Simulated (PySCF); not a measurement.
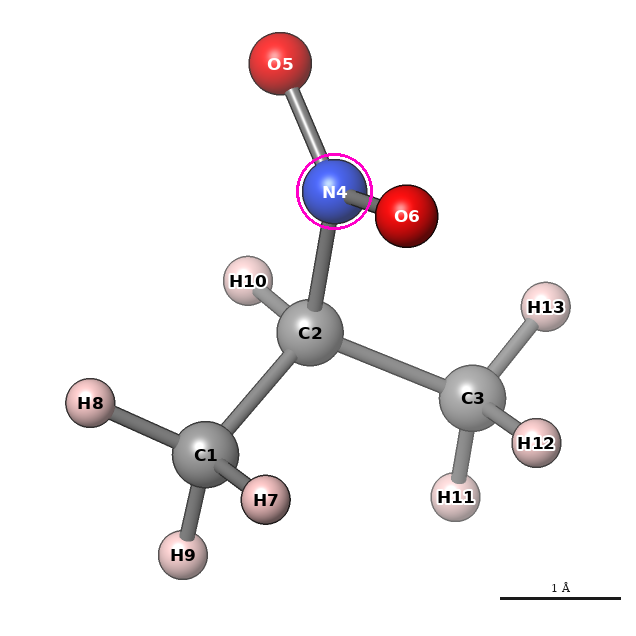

Orthographic view. Distant atoms are faded towards the background colour. Computed geometry: PBE0-D3(BJ)/def2-TZVP optimisation. No frequency run is at hand to confirm it as a minimum.

Q: Which atoms are bonded to the circled atom?

A: The circled atom is N4; it is bonded to C2, O5, O6.

Q: Of C3 and H12, which is nearer the viewer?

A: H12; the bond to C3 points away from the viewer, so it looks shorter than its 1.09 Å.

Q: What is the shortest path along bonds from the circled atom to H9?

A: N4–C2–C1–H9, 3 bonds; through space the two are 3.40 Å apart.

Cost: the PBE0-D3(BJ)/def2-TZVP geometry optimisation behind this took 3.5 min (wall time) on one thread of Intel Xeon Platinum 8488C. Shared host.
